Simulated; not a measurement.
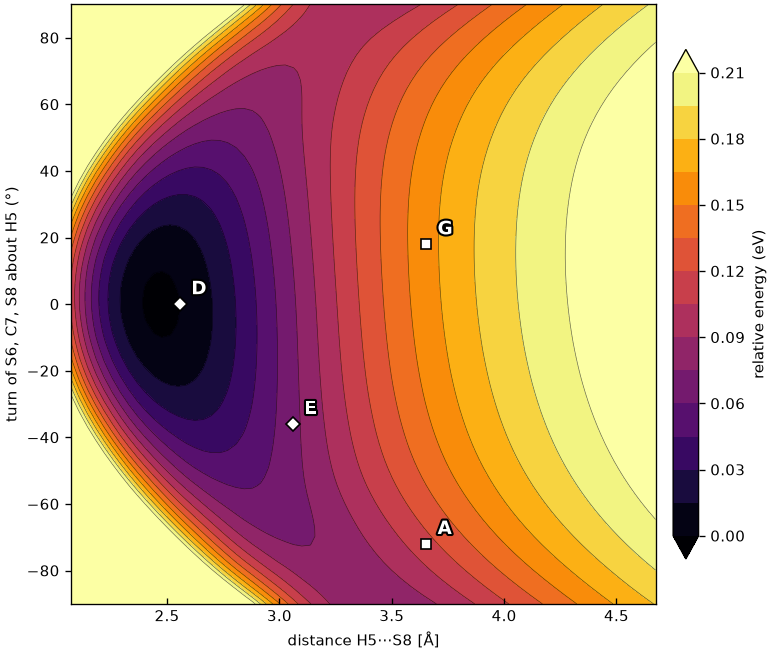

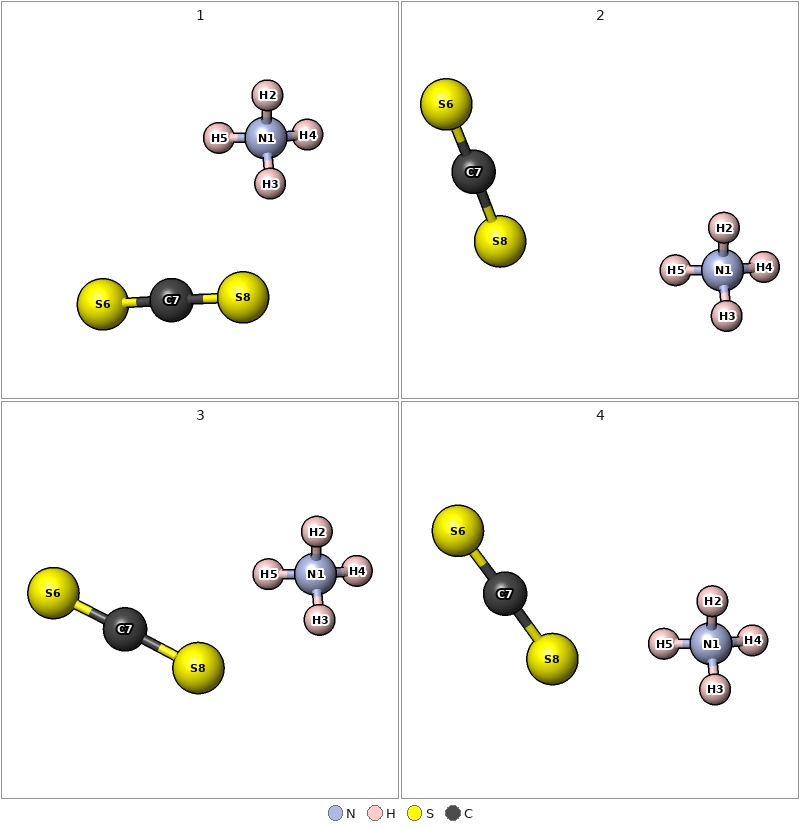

The pair H₄N···CS₂, charge +1. 
- The turn is about an axis along (−0.92, 0.40, 0.00) in the frame of the relaxed pair, normal to the line between the partners.
- First axis: distance H5···S8. Second axis: turn of S6, C7, S8 about H5.
- The grid has 11 × 11 points.
- Points are written as (first, second).
- All energies are given in eV relative to the lowest grid point.
- Theory: RHF/def2-SVPD.

The picture shows filled contours, one colour for all values above the top of the scale, lettered points. Between grid points the surface is interpolated. The numbered pictures are the structures at these points, in random order.

### Which structure belongs to which point?

A is structure 1: (3.652 Å, −72°), 0.115 eV; D is structure 4: (2.556 Å, 0°), 0.000 eV; E is structure 3: (3.059 Å, −36°), 0.070 eV; G is structure 2: (3.652 Å, 18°), 0.159 eV.

Run time: the run behind this (8 atoms in its input) took 14 min of wall time on one thread of AMD EPYC (Zen 3). The command was `dft run input.yaml --threads 1 --pin off --max-ram 2560MiB --backend cpu --events-out ev --progress --plain --runs-dir out`. The host was shared, and the program was a development build.
